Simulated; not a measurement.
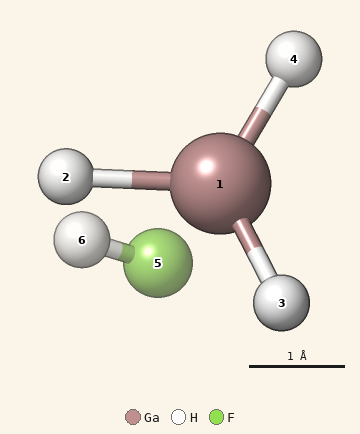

**Figure 1.** The starting structure (ball-and-stick view, seen at a tilt; atoms are numbered from 1 in the order of the input). Sticks mark near contacts. Bond lengths as drawn: F–H 0.96 Å and Ga–H 1.57 to 1.63 Å.

**Nudged elastic band of GaH4F**

- system: GaH4F
- method: RKS PBE-D4/def2-SVP

One setting was made poor on purpose. It belongs to a series of runs on one base structure; here: band between the two ends. Figures and captions count atoms from 1; the log counts them from 0 in places.

### What the program printed
```
Engine: dft, aarch64-unknown-linux-gnu
Functional definition: PBE
  parameter kappa = 0.804
  parameter beta = 0.06672455060314922
  exchange = pbe_x(kappa = kappa, mu = beta*pi^2/3)
  correlation = pbe_c(beta = beta)
735 factors; their error is unknown
mean field evaluation 1: about -55137.4566 eV, gradient 3.9e1 eV
mean field evaluation 2: about -55134.4357 eV, gradient 6.3e1 eV
mean field evaluation 4: about -55139.5959 eV, gradient 3.0e0 eV
mean field evaluation 8: about -55139.6078 eV, gradient 7.4e-2 eV
mean field -55139.57584155 eV, -2026.3420372301 hartree, gradient 5.9e-5 eV, S^2 0.000000; 0 other end points of the search recorded, 0 dependent functions left out
the calculation of the forces begins
reference -55139.57587735 eV, -2026.3420385456 hartree; 22, 22 occupied and 44, 44 virtual orbitals, 735 factors
735 factors; their error is unknown
mean field evaluation 16: about -55136.8403 eV, gradient 4.7e1 eV
mean field -55140.14350272 eV, -2026.3628983932 hartree, gradient 4.5e-5 eV, S^2 0.000000; 0 other end points of the search recorded, 0 dependent functions left out
[... from here on the field's lines of each further geometry are left out, up to the last ...]
NEB iter   1: max|band force component| = 2.298e0 eV/Å  barrier→ = 0.7484 eV  barrier← = 1.3176 eV  Δτ_max = 0.2000 Å  (214 SCF iters)
NEB iter   2: max|band force component| = 1.651e0 eV/Å  barrier→ = 0.3710 eV  barrier← = 0.9401 eV  Δτ_max = 0.2000 Å  (219 SCF iters)
NEB iter   3: max|band force component| = 1.322e0 eV/Å  barrier→ = 0.2326 eV  barrier← = 0.8017 eV  Δτ_max = 0.1130 Å  (193 SCF iters)
NEB iter   4: max|band force component| = 5.365e-1 eV/Å  barrier→ = 0.1478 eV  barrier← = 0.7170 eV  Δτ_max = 0.0225 Å  (191 SCF iters)
NEB iter   5: max|band force component| = 3.353e-1 eV/Å  barrier→ = 0.1442 eV  barrier← = 0.7133 eV  CI = image 3  Δτ_max = 0.0788 Å  (186 SCF iters)
NEB iter   6: max|band force component| = 3.832e-1 eV/Å  barrier→ = 0.1701 eV  barrier← = 0.7393 eV  CI = image 3  Δτ_max = 0.0402 Å  (177 SCF iters)
NEB iter   7: max|band force component| = 1.890e-1 eV/Å  barrier→ = 0.1699 eV  barrier← = 0.7390 eV  CI = image 3  Δτ_max = 0.0266 Å  (173 SCF iters)
NEB iter   8: max|band force component| = 4.220e-2 eV/Å  barrier→ = 0.1698 eV  barrier← = 0.7390 eV  CI = image 3  Δτ_max = 0.0066 Å  (154 SCF iters)
the calculation of the forces begins
reference -55140.12703010 eV, -2026.3622930357 hartree; 22, 22 occupied and 44, 44 virtual orbitals, 735 factors
735 factors; their error is unknown
mean field evaluation 608: about -55139.4368 eV, gradient 1.3e-1 eV
mean field -55139.40355186 eV, -2026.3357057008 hartree, gradient 5.9e-5 eV, S^2 0.000000; 1 other end points of the search recorded, 0 dependent functions left out
the calculation of the forces begins
reference -55139.40358861 eV, -2026.3357070513 hartree; 22, 22 occupied and 44, 44 virtual orbitals, 735 factors
NEB iter   9: max|band force component| = 2.649e-2 eV/Å  barrier→ = 0.1698 eV  barrier← = 0.7390 eV  CI = image 3  Δτ_max = 0.0000 Å  (306 SCF iters)
```

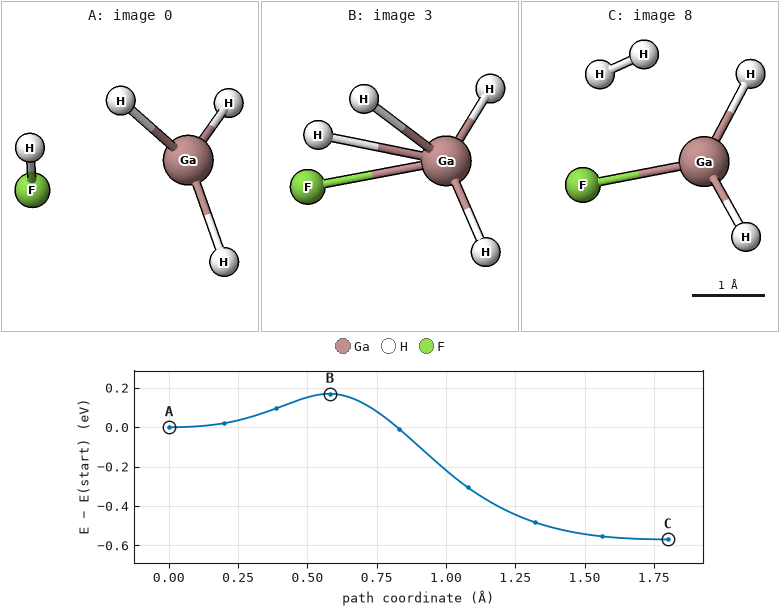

**Figure 2.** Images of the last band (counted from 0; ball-and-stick, seen at a tilt) above the energy along the path; the line is a cubic interpolation that uses the forces. The highest image is number 3, 0.170 eV above the start and 0.739 eV above the end (the climbing image); the end lies 0.569 eV below the start. The path is 1.80 Å long. The band converged in 9 iterations.

```
Total energy: -55139.47057187 eV, -2026.3381686408 hartree
Atom 0 at     0.009660    -0.149004    -0.074791 Å, force     0.001206     0.000432     0.001229 eV/Å
Atom 1 at     0.017915    -0.002113     1.703872 Å, force     0.000433    -0.000520    -0.000423 eV/Å
Atom 2 at     1.437496     0.160309    -0.633619 Å, force     0.000797     0.001721    -0.000994 eV/Å
Atom 3 at    -1.438411     0.094082    -0.613957 Å, force    -0.001090    -0.000207    -0.000842 eV/Å
Atom 4 at     0.059647    -1.973521     0.814559 Å, force    -0.001515    -0.002694     0.000654 eV/Å
Atom 5 at     0.042092    -1.041653     1.556236 Å, force     0.000169     0.001267     0.000375 eV/Å
Dipole moment:    -0.005697     0.219806    -0.032310 e Å
this run last wrote the band of iteration 9 to [file]
```

### The last band as extended XYZ (Å, eV, eV/Å)
```
6
Properties=species:S:1:pos:R:3:forces:R:3 image=0 energy=-55139.64035
Ga    0.0045    0.0623    0.0103    0.0015  -0.0048   0.0206
H     0.0109    0.2446    1.6252   -0.0009   0.0119  -0.0008
H     1.3943    0.1658   -0.7200    0.0012  -0.0044  -0.0007
H    -1.3983    0.0973   -0.7012   -0.0010  -0.0059  -0.0004
F     0.0645   -2.0483    0.8987   -0.0021   0.0053   0.0001
H     0.0526   -1.4336    1.6394    0.0013  -0.0022  -0.0189
6
Properties=species:S:1:pos:R:3:forces:R:3 image=1 energy=-55139.62030
Ga    0.0050    0.0149   -0.0091   -0.0050   0.0958   0.0485
H     0.0137    0.1480    1.6361   -0.0014   0.1034  -0.0351
H     1.4128    0.1638   -0.6876   -0.0192   0.0011  -0.0389
H    -1.4205    0.0823   -0.6630    0.0174   0.0053  -0.0432
F     0.0661   -2.0227    0.9027    0.0035  -0.0501   0.0306
H     0.0513   -1.2981    1.5732    0.0048  -0.1555   0.0382
6
Properties=species:S:1:pos:R:3:forces:R:3 image=2 energy=-55139.54465
Ga    0.0090   -0.0597   -0.0382   -0.0270   0.2561   0.1169
H     0.0135    0.0606    1.6628    0.0004   0.1725  -0.1200
H     1.4316    0.1630   -0.6526   -0.0072  -0.0148  -0.0567
H    -1.4328    0.0844   -0.6334    0.0206  -0.0113  -0.0574
F     0.0617   -1.9859    0.8743    0.0075  -0.0357   0.1675
H     0.0454   -1.1742    1.5394    0.0057  -0.3668  -0.0502
6
Properties=species:S:1:pos:R:3:forces:R:3 image=3 energy=-55139.47054
Ga    0.0097   -0.1490   -0.0748    0.0012   0.0004   0.0012
H     0.0179   -0.0021    1.7039    0.0004  -0.0005  -0.0004
H     1.4375    0.1603   -0.6336    0.0008   0.0017  -0.0010
H    -1.4384    0.0941   -0.6140   -0.0011  -0.0002  -0.0008
F     0.0596   -1.9735    0.8146   -0.0015  -0.0027   0.0007
H     0.0421   -1.0417    1.5562    0.0002   0.0013   0.0004
6
Properties=species:S:1:pos:R:3:forces:R:3 image=4 energy=-55139.64867
Ga    0.0126   -0.2611   -0.1258    0.0125  -0.5655  -0.2582
H     0.0191   -0.0306    1.7689    0.0049  -0.1097   0.3134
H     1.4379    0.1696   -0.6137   -0.0037   0.0369   0.0816
H    -1.4360    0.1081   -0.5952    0.0030   0.0350   0.0821
F     0.0568   -1.9983    0.6892   -0.0028  -0.1132  -0.5875
H     0.0380   -0.8997    1.6289   -0.0140   0.7166   0.3686
6
Properties=species:S:1:pos:R:3:forces:R:3 image=5 energy=-55139.94587
Ga    0.0143   -0.3572   -0.1932    0.0090  -0.4040  -0.2805
H     0.0182   -0.0073    1.8517   -0.0005   0.1214   0.3315
H     1.4343    0.1785   -0.5952   -0.0124   0.0103   0.0630
H    -1.4334    0.1135   -0.5771    0.0128   0.0091   0.0633
F     0.0585   -2.0402    0.5482   -0.0008  -0.1672  -0.5491
H     0.0364   -0.7993    1.7178   -0.0081   0.4305   0.3719
6
Properties=species:S:1:pos:R:3:forces:R:3 image=6 energy=-55140.12320
Ga    0.0155   -0.4185   -0.2603    0.0028  -0.1252  -0.1326
H     0.0167    0.0431    1.9439   -0.0013   0.1115   0.1759
H     1.4323    0.1775   -0.5837   -0.0036  -0.0143   0.0164
H    -1.4319    0.1095   -0.5657    0.0046  -0.0152   0.0164
F     0.0603   -2.0959    0.4006    0.0002  -0.1074  -0.2733
H     0.0354   -0.7275    1.8176   -0.0027   0.1506   0.1973
6
Properties=species:S:1:pos:R:3:forces:R:3 image=7 energy=-55140.19394
Ga    0.0162   -0.4569   -0.3157    0.0005  -0.0245  -0.0357
H     0.0152    0.1041    2.0329   -0.0002   0.0395   0.0561
H     1.4339    0.1630   -0.5851    0.0006  -0.0101  -0.0002
H    -1.4335    0.0932   -0.5656   -0.0003  -0.0107  -0.0008
F     0.0617   -2.1515    0.2557   -0.0001  -0.0348  -0.0904
H     0.0348   -0.6638    1.9302   -0.0006   0.0406   0.0709
6
Properties=species:S:1:pos:R:3:forces:R:3 image=8 energy=-55140.20950
Ga    0.0163   -0.4907   -0.3599   -0.0019  -0.0048   0.0013
H     0.0153    0.1734    2.0965    0.0001   0.0043   0.0012
H     1.4356    0.1420   -0.5860    0.0028  -0.0006   0.0002
H    -1.4359    0.0700   -0.5665   -0.0019   0.0002  -0.0001
F     0.0619   -2.2087    0.1132    0.0010   0.0028  -0.0039
H     0.0351   -0.5978    2.0549   -0.0001  -0.0019   0.0013
```

This output came from the following input.

### The input
```yaml
crystal:
  periodic: [false, false, false]
  atoms:
    - { symbol: Ga, position_ang: [0.004532, 0.062321, 0.010266] }
    - { symbol: H, position_ang: [0.010855, 0.244638, 1.625171] }
    - { symbol: H, position_ang: [1.394293, 0.165772, -0.719985] }
    - { symbol: H, position_ang: [-1.398327, 0.097266, -0.701236] }
    - { symbol: F, position_ang: [0.064485, -2.048323, 0.898684] }
    - { symbol: H, position_ang: [0.052562, -1.433574, 1.6394] }
basis:
  gaussian: { orbitals: def2-SVP }
hamiltonian:
  xc: pbe
  dispersion: d4
neb:
  order_check: false
  images: 7
  f_tol: 0.03
  max_iterations: 60
  spring: 0.1
  final_atoms:
    - { symbol: Ga, position_ang: [0.01633297, -0.49073606, -0.35987252] }
    - { symbol: H, position_ang: [0.015292, 0.1733718, 2.09650172] }
    - { symbol: H, position_ang: [1.43561695, 0.14199435, -0.58598771] }
    - { symbol: H, position_ang: [-1.43587715, 0.0699873, -0.56647564] }
    - { symbol: F, position_ang: [0.06189703, -2.20873435, 0.11319526] }
    - { symbol: H, position_ang: [0.0351382, -0.59778304, 2.05493889] }
  initial_path:
    images:
      - { positions_ang: [[0.004532, 0.062321, 0.010266], [0.010855, 0.244638, 1.625171], [1.394293, 0.165772, -0.719985], [-1.398327, 0.097266, -0.701236], [0.064485, -2.048323, 0.898684], [0.052562, -1.433574, 1.6394]] }
      - { positions_ang: [[0.00265457, 0.04889728, 0.01006285], [0.00856861, 0.17642461, 1.7011518], [1.38439273, 0.13156828, -0.73464332], [-1.38986527, 0.0775547, -0.71897229], [0.07071884, -2.01096395, 0.82484723], [0.05193052, -1.33538092, 1.66985373]] }
      - { positions_ang: [[0.00077714, 0.03547355, 0.0098597], [0.00628222, 0.10821123, 1.77713259], [1.37449245, 0.09736457, -0.74930165], [-1.38140353, 0.0578434, -0.73670858], [0.07695267, -1.9736049, 0.75101046], [0.05129904, -1.23718784, 1.70030747]] }
      - { positions_ang: [[-0.00110029, 0.02204983, 0.00965656], [0.00399583, 0.03999784, 1.85311339], [1.36459218, 0.06316085, -0.76395997], [-1.3729418, 0.0381321, -0.75444486], [0.08318651, -1.93624586, 0.67717369], [0.05066756, -1.13899475, 1.7307612]] }
      - { positions_ang: [[-0.00297771, 0.0086261, 0.00945341], [0.00170944, -0.02821555, 1.92909419], [1.35469191, 0.02895713, -0.77861829], [-1.36448006, 0.0184208, -0.77218115], [0.08942035, -1.89888681, 0.60333691], [0.05003608, -1.04080167, 1.76121494]] }
      - { positions_ang: [[0.00184996, -0.11621444, -0.08287807], [0.00510508, 0.02218129, 1.97094607], [1.37492317, 0.05721644, -0.73046065], [-1.38232933, 0.03131242, -0.72075477], [0.08253952, -1.9763487, 0.4808015], [0.04631161, -0.93004701, 1.83464592]] }
      - { positions_ang: [[0.00667763, -0.24105498, -0.17520955], [0.00850072, 0.07257813, 2.01279795], [1.39515443, 0.08547574, -0.682303], [-1.4001786, 0.04420405, -0.6693284], [0.07565869, -2.05381058, 0.35826609], [0.04258714, -0.81929235, 1.90807691]] }
      - { positions_ang: [[0.0115053, -0.36589552, -0.26754104], [0.01189636, 0.12297497, 2.05464983], [1.41538569, 0.11373505, -0.63414535], [-1.41802787, 0.05709567, -0.61790202], [0.06877786, -2.13127247, 0.23573067], [0.03886267, -0.7085377, 1.9815079]] }
      - { positions_ang: [[0.01633297, -0.49073606, -0.35987252], [0.015292, 0.1733718, 2.09650172], [1.43561695, 0.14199435, -0.58598771], [-1.43587715, 0.0699873, -0.56647564], [0.06189703, -2.20873435, 0.11319526], [0.0351382, -0.59778304, 2.05493889]] }
```

Run as:
```bash
dft run input.yaml --threads 1 --pin off --max-ram 2048MiB --backend cpu --events-out ev --progress --plain --runs-dir out
```

### Key numbers

| quantity | value |
| --- | --- |
| outcome | converged |
| highest image above the start | 0.170 eV |
| highest image above the end | 0.739 eV |
| hardware | 1 thread of Arm Neoverse V1, 24 GiB of memory available, shared host |
| wall time | 87 s |
| peak memory | 0.11 GiB |

A deliberately poor setting: spring. Whether the highest image is a saddle point, and of what order, was not checked.
